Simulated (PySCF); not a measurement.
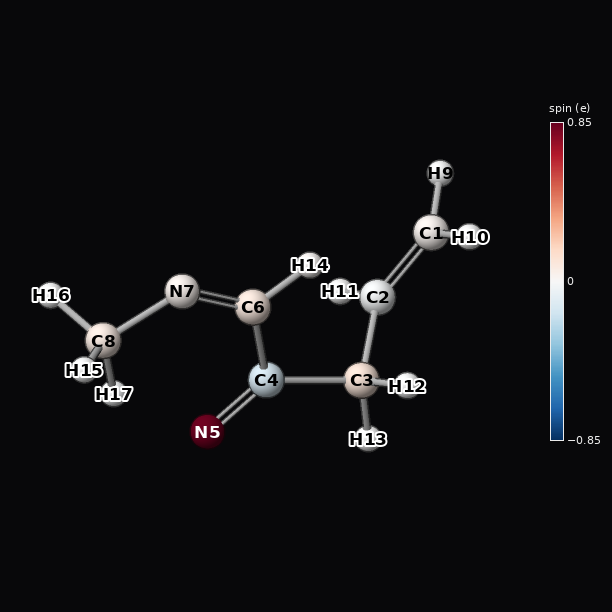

Atoms are coloured by their Mulliken spin populations. The species is neutral and a spin doublet. The geometry was computed by an optimisation with GFN2-xTB. No frequency run is at hand to confirm it as a minimum. Level of theory: UKS B3LYP, pcH-1 on C H N, non-relativistic (PySCF 2.14.0).

Give the Mulliken spin populations atom by atom.

```
atom  value (e)
  C1       0.03
  C2      −0.01
  C3       0.10
  C4      −0.14
  N5       0.83
  C6       0.09
  N7       0.04
  C8       0.07
  H9       0.00
 H10       0.00
 H11       0.00
 H12       0.00
 H13       0.00
 H14       0.02
 H15       0.00
 H16       0.00
 H17      −0.02
```

Mulliken values depend strongly on the basis set.

Cost: the PySCF run behind this (17 atoms in its input) needed 88 s of wall time on one thread of Arm Neoverse V2, with a peak memory of 0.97 GiB. The host was shared with other jobs, which can slow a run.
